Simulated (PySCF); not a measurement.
Ge2NH5: geometry relaxation

- system: Ge2NH5, SMILES [NH2][Ge][GeH3]
- method: PBE0-D3(BJ)/def2-SVP geometry optimisation, gas phase (PySCF 2.14.0)

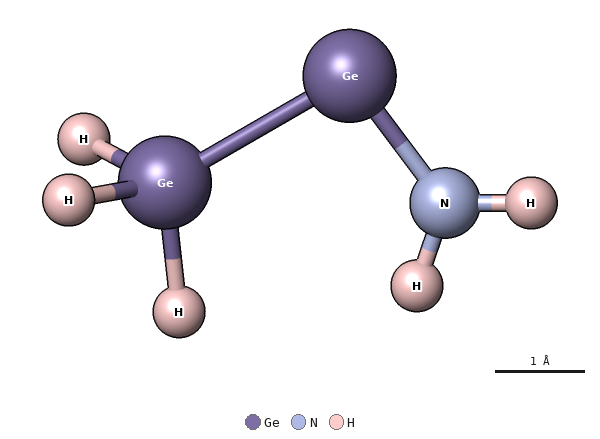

Fig. 1: The input geometry (ball-and-stick view, seen at a tilt). Sticks mark near contacts.

**The input**
```
{"job": {"xc": "PBE0", "basis": "def2-SVP", "d3": "d3bj", "grid": 2, "kind": "geom", "shake": 0.01}, "charge": 0, "multiplicity": 1}
Ge    -1.045887     1.169440     0.564052
Ge     0.842969    -0.396921     0.938219
N     -1.299365     0.689136    -1.161704
H      0.823236    -1.421620     2.050795
H      1.206340    -1.319550    -0.231322
H      2.229541     0.162283     1.237609
H     -1.974166     1.086711    -1.757888
H     -0.736591     0.001969    -1.667660
```

The first line tells a small driver script what to run in PySCF; the rest is the geometry in Å.

Hardware: 1 CPU thread, shared host.

Run as:
```bash
OMP_NUM_THREADS=1 python <driver script> task.json out
```

**The program's output**
```
step   0  E = -4210.60776241  max force = 0.028728
step   1  E = -4210.61462331  max force = 0.005090
step   2  E = -4210.61498779  max force = 0.000991
step   3  E = -4210.61501475  max force = 0.000368
step   4  E = -4210.61501992  max force = 0.000147
optimisation converged
```

**Trajectory as extended XYZ (Å, eV, eV/Å), 5 frames, from step=0 to step=4**
```
8
Properties=species:S:1:pos:R:3:forces:R:3 step=0 energy=-114576.47320
Ge   -1.0459    1.1694    0.5641   -0.3185   0.3366   0.1957
Ge    0.8430   -0.3969    0.9382    0.5414  -0.3744  -0.2678
N    -1.2994    0.6891   -1.1617    1.4772  -1.0752   0.5590
H     0.8232   -1.4216    2.0508   -0.5146  -0.3285   0.6540
H     1.2063   -1.3196   -0.2313   -0.1803  -0.1193  -0.5662
H     2.2295    0.1623    1.2376    0.2914   0.6627   0.0460
H    -1.9742    1.0867   -1.7579   -1.1743   0.7780  -0.7847
H    -0.7366    0.0020   -1.6677   -0.1224   0.1201   0.1640
8
Properties=species:S:1:pos:R:3:forces:R:3 step=1 energy=-114576.65990
Ge   -1.0111    1.1501    0.6075    0.1082  -0.0773  -0.0646
Ge    0.9216   -0.4361    0.8672    0.2540  -0.1897   0.2136
N    -1.2687    0.6463   -1.1181   -0.2617   0.2057   0.0355
H     0.7186   -1.4169    2.0695    0.0221   0.1388  -0.2125
H     1.1827   -1.3238   -0.3980   -0.0655   0.1552   0.1720
H     2.2625    0.3052    1.1801   -0.2081  -0.0974  -0.0788
H    -2.0131    1.0721   -1.6655    0.0536  -0.0618  -0.0145
H    -0.7691   -0.0629   -1.6413    0.0974  -0.0735  -0.0509
8
Properties=species:S:1:pos:R:3:forces:R:3 step=2 energy=-114576.66981
Ge   -0.9988    1.1459    0.6042   -0.0149   0.0066  -0.0388
Ge    0.9311   -0.4419    0.8821    0.0398  -0.0347   0.0476
N    -1.2826    0.6547   -1.1220   -0.0133  -0.0339  -0.0331
H     0.7280   -1.4195    2.0662   -0.0181   0.0144  -0.0171
H     1.1775   -1.3147   -0.3770   -0.0104   0.0018  -0.0226
H     2.2616    0.2927    1.1771   -0.0116   0.0183  -0.0088
H    -2.0280    1.0606   -1.6808   -0.0012   0.0400   0.0510
H    -0.7654   -0.0437   -1.6484    0.0298  -0.0126   0.0217
8
Properties=species:S:1:pos:R:3:forces:R:3 step=3 energy=-114576.67055
Ge   -0.9967    1.1446    0.6004    0.0089   0.0035   0.0003
Ge    0.9326   -0.4428    0.8837    0.0046  -0.0076   0.0100
N    -1.2808    0.6490   -1.1230   -0.0102  -0.0112  -0.0059
H     0.7239   -1.4196    2.0645   -0.0088  -0.0084   0.0098
H     1.1767   -1.3118   -0.3783   -0.0034  -0.0038  -0.0189
H     2.2595    0.2962    1.1771    0.0076   0.0159   0.0009
H    -2.0257    1.0689   -1.6716    0.0086  -0.0055  -0.0083
H    -0.7661   -0.0504   -1.6514   -0.0073   0.0170   0.0122
8
Properties=species:S:1:pos:R:3:forces:R:3 step=4 energy=-114576.67069
Ge   -0.9948    1.1464    0.6008    0.0037   0.0075   0.0033
Ge    0.9330   -0.4434    0.8840    0.0036  -0.0073  -0.0001
N    -1.2815    0.6480   -1.1214   -0.0057  -0.0053  -0.0020
H     0.7215   -1.4218    2.0636   -0.0007  -0.0024   0.0008
H     1.1748   -1.3094   -0.3819   -0.0016   0.0028  -0.0009
H     2.2596    0.2978    1.1772   -0.0016   0.0027   0.0008
H    -2.0233    1.0684   -1.6736    0.0007  -0.0004  -0.0026
H    -0.7659   -0.0520   -1.6473    0.0017   0.0023   0.0008
```

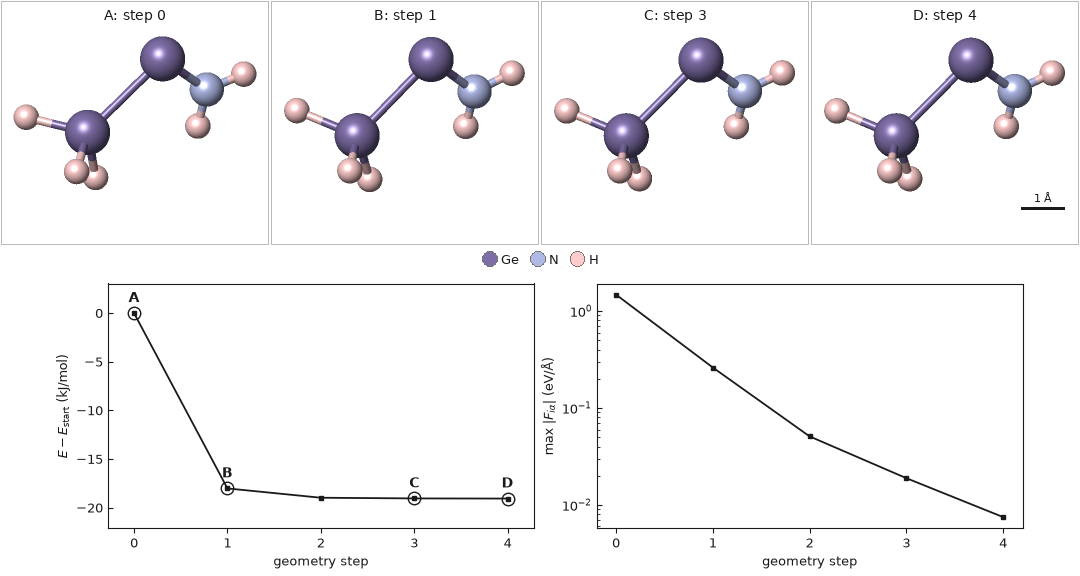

Fig. 2: Frames of the relaxation (ball-and-stick view, seen at a tilt) above the curves, on which the letters mark them (steps are counted from 0).

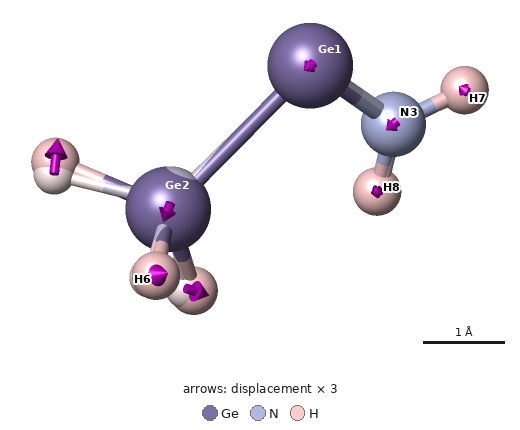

Fig. 3: Start (faint) and end (solid) with the displacements as pink arrows, magnified 3 times (ball-and-stick view, seen at a tilt). The two geometries are laid on each other by the best rigid fit. H4 moves most after the best rigid fit: 0.16 Å. Largest moves by element: H 0.16 Å, Ge 0.09 Å, N 0.06 Å. Among the contacts that change: Ge2–H4 1.513 → 1.547 Å, Ge1–Ge2 2.482 → 2.515 Å, N3–H7 0.984 → 1.016 Å, Ge2–H6 1.525 → 1.548 Å. Among the angles that change: Ge1–Ge2–H4 121.9° → 112.4°, H4–Ge2–H6 96.7° → 106.0°, H4–Ge2–H5 99.0° → 106.9°. After 4 geometry steps the energy has fallen by 19.1 kJ/mol. The largest force component goes from 1.5 to 0.0075 eV/Å. (Atoms are counted from 1 in the order of the input.)

**Results in brief**

- outcome: converged
- total energy: −4210.615020 hartree
- dipole moment: 2.20 D
- point group: C1
- wall time: 29 s
- peak memory: 0.48 GiB

Hardware used: one thread of Arm Neoverse V1. The machine was shared with other jobs.
